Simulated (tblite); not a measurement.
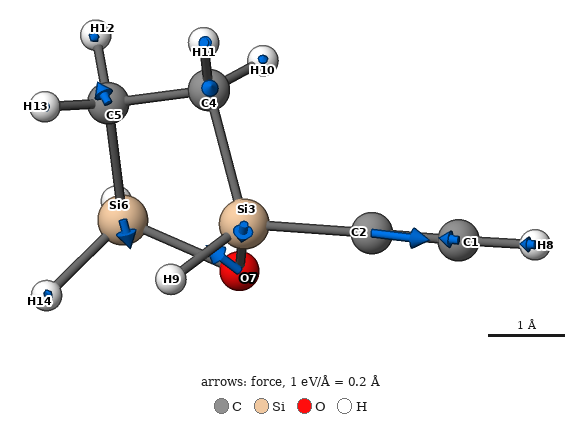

Starting geometry of C₄H₈OSi₂ with the computed forces as blue arrows. The picture is a ball-and-stick view, seen at a tilt.

The calculation used tblite, GFN2-xTB geometry optimisation, gas phase. 

> What follows when this structure is relaxed?

It isn't relaxed: the largest force vector, on a C atom, is 4.14 eV/Å. The final displacements have little in common with the starting forces (cosine between the two patterns 0.19). An H atom moves most after the best rigid fit: 1.06 Å. By element the largest moves are H 1.06 Å, O 0.90 Å, C 0.49 Å, Si 0.39 Å. Among the contacts that change: O–Si 1.741 → 1.638 Å, C–Si 1.790 → 1.849 Å, C–Si 1.865 → 1.910 Å, C–C 1.500 → 1.538 Å. Among the angles between lasting bonds that change: Si–O–Si 97.8° → 120.0°, C–Si–O 105.4° → 98.4°, H–C–H 113.1° → 106.4°. Among other motions, torsion angles change about O–Si by about 40°, O–Si by about 40°, C–Si by about 35°. Over 79 geometry steps the energy falls by 20.7 kcal/mol.

The GFN2-xTB geometry optimisation behind this (15 atoms in its input) took 0.96 s of wall time on one thread of Arm Neoverse N1, with a peak memory of 0.18 GiB. The host was shared with other jobs, which can slow a run.
